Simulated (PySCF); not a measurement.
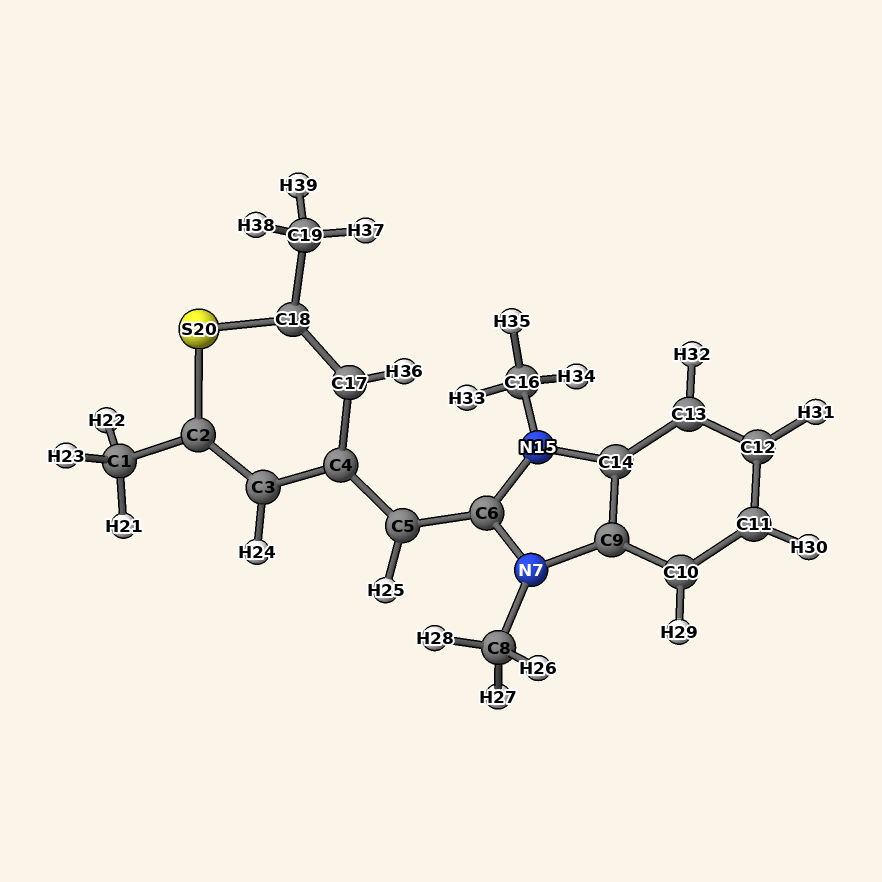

The questions are on isotropic NMR shieldings of the C atoms. Charge +1, singlet. The computed structure is the end point of a GFN2-xTB optimisation. No frequency run is at hand to confirm it as a minimum. Level of theory: GIAO KT3/pcSseg-1 NMR shielding, non-relativistic, gas phase (PySCF 2.14.0).

### Which C atom is the most shielded (lowest chemical shift)?

C1 (158.8 ppm).

### Which C atom is the least shielded (highest chemical shift)?

C18 (35.6 ppm).

### How wide is the range of C shifts?

123.2 ppm.

List the isotropic NMR shieldings of the C atoms.

| atom | σ (ppm) |
| --- | --- |
| C1 | 158.8 |
| C2 | 36.6 |
| C3 | 65.1 |
| C4 | 45.3 |
| C5 | 99.4 |
| C6 | 42.9 |
| C8 | 153.2 |
| C9 | 58.0 |
| C10 | 80.0 |
| C11 | 62.4 |
| C12 | 62.8 |
| C13 | 79.5 |
| C14 | 56.9 |
| C16 | 148.9 |
| C17 | 68.1 |
| C18 | 35.6 |
| C19 | 158.5 |

Timing: the KT3/pcSseg-1 NMR shielding run behind this (39 atoms in its input) needed 93 s (wall time) on one thread of Arm Neoverse N1, with a peak memory of 0.65 GiB. The host was shared with other jobs.
